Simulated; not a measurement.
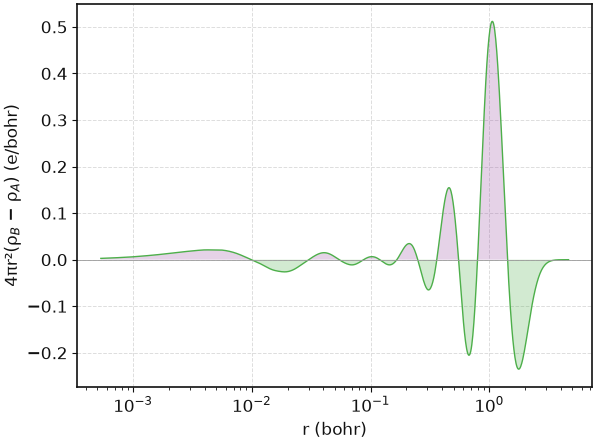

Pu⁸⁺ (Z = 94, 86 electrons) was computed in two configurations: [Xe] 4f14 5d10 5f1 6s1 6p6 (high spin); [Xe] 4f14 5d10 5f1 6s2 6p5 (high spin). Computed with the in-house radial solver: scalar-relativistic Kohn-Sham, PBE, spin-polarised, spherical densities, finite nucleus.

The plot shows the radial density of run B less that of run A; on the logarithmic r axis, areas aren't charges.

Which run is A and which is B? Where does the charge move?

Answer. A is [Xe] 4f14 5d10 5f1 6s1 6p6 (high spin); B is [Xe] 4f14 5d10 5f1 6s2 6p5 (high spin). B holds 0.22 electrons more than A where the difference is positive (most at r = 1.1 bohr) and 0.22 electrons fewer where it is negative (most at r = 1.8 bohr), with no net change. The energy of B less that of A is −33.5 eV.

Time and hardware: of two timed runs behind this, the shorter took 0.23 s of wall time and the longer 0.24 s, on one thread (processor not recorded).
